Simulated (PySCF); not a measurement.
# C5H5AlFN: the cost of one run

Programs: PySCF 2.14.0, with routines of our own; each step states its level. All values are computed. Atoms count from 0.

## 1. The starting structure

13 atoms, charge 0, multiplicity 1; geometry from: GFN2-xTB.

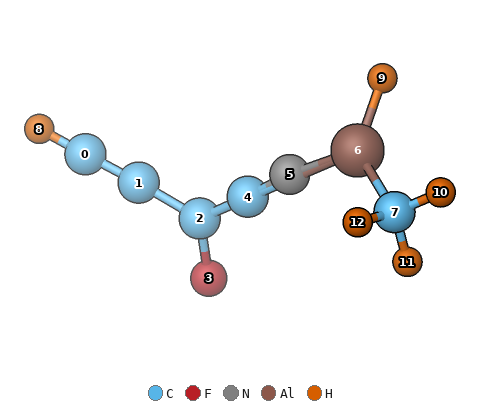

The starting geometry (carbon blue, fluorine red, nitrogen grey, aluminium brown, hydrogen orange); sticks join atoms by distance alone.

## 2. Magnetic properties: GIAO BHandHLYP/pcSseg-1

What the job is given:

```
{"job": {"kind": "mag", "xc": "BHandHLYP", "basis": "pcSseg-1", "isotopologues": 2}, "charge": 0, "multiplicity": 1}
C     -3.096144     2.761066     1.780453
C     -3.091332     2.138016     0.751911
C     -3.160841     1.417209    -0.450533
F     -4.401176     1.207850    -1.001095
C     -2.088138     0.945610    -1.056722
N     -1.076424     0.536099    -1.563190
Al     0.314859    -0.183721    -2.449780
C      0.396212    -2.093402    -2.974806
H     -3.083125     3.302894     2.677673
H      1.367216     0.884736    -2.757448
H      1.231737    -2.321391    -3.643677
H     -0.522137    -2.391604    -3.495490
H      0.486033    -2.763468    -2.111673
```

Method: GIAO BHandHLYP/pcSseg-1 magnetisability, rotational g tensor and spin-rotation constants, non-relativistic, gas phase.

On the command line:

```bash
$ OMP_NUM_THREADS=1 python excited_run.py task.json out
```

One launch serves the whole session: the jobs run in the order shown.

Q: Estimate the wall time and peak memory of this first job on 1 thread of Arm Neoverse V1, shared host.

About 40 s, with a peak of 0.75 GiB.
